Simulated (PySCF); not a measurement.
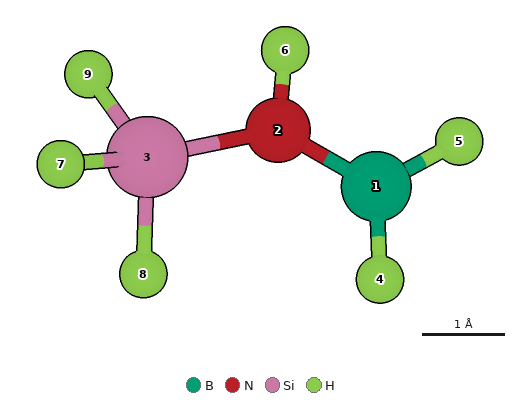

Figure 1. The structure (ball-and-stick view, seen at a tilt; atoms are numbered from 1 in the order of the input).

# Run report: BSiNH$_{6}$, single-point calculation

BSiNH$_{6}$, computed with BP86/6-31G*, RKS (PySCF 2.14.0).

The run did not end well. The geometry comes from this level: GFN2-xTB.

**Input (input.py)**
```python
from pyscf import gto, dft

molecule = gto.Mole()
molecule.atom = '''
B       -0.849350       0.854050      -1.134230
N       -0.176970       0.594930       0.058750
Si       0.744150      -0.819860       0.680720
H       -1.112960      -0.030090      -1.885580
H       -1.146520       1.978280      -1.438460
H        0.050250       1.427670       0.591910
H        1.972000      -1.780960       0.824250
H       -0.204980      -1.855370       0.197080
H        0.724370      -0.368670       2.105560
'''
molecule.max_memory = 40
molecule.basis = '6-31g*'
molecule.verbose = 3
molecule.build()

mf = dft.RKS(molecule)
mf.xc = 'bp86'
mf.direct_scf_tol = 1e-05
mf.conv_tol = 1e-08
mf.max_cycle = 60
mf.grids.level = 4
mf.kernel()

etot = mf.e_tot
print(f'total energy: {etot:.8f} hartree')
```

Machine: 1 thread of Arm Neoverse V1, 24 GiB of memory available, shared host.

Launched with:
```bash
OMP_NUM_THREADS=1 python input.py
```

**What the program printed**
```
SCF not converged.
SCF energy = -372.68624708829
total energy: -372.68624709 hartree
```

**What the run reported**

- outcome: not converged
- total energy: −372.686247 hartree
- basis functions: 58
- HOMO: −6.78 eV
- LUMO: −2.62 eV
- dipole moment: 1.68 D
- wall time: 55 s
- peak memory: 0.13 GiB

**Diagnosis**

The run did not converge. Its last values are not results.
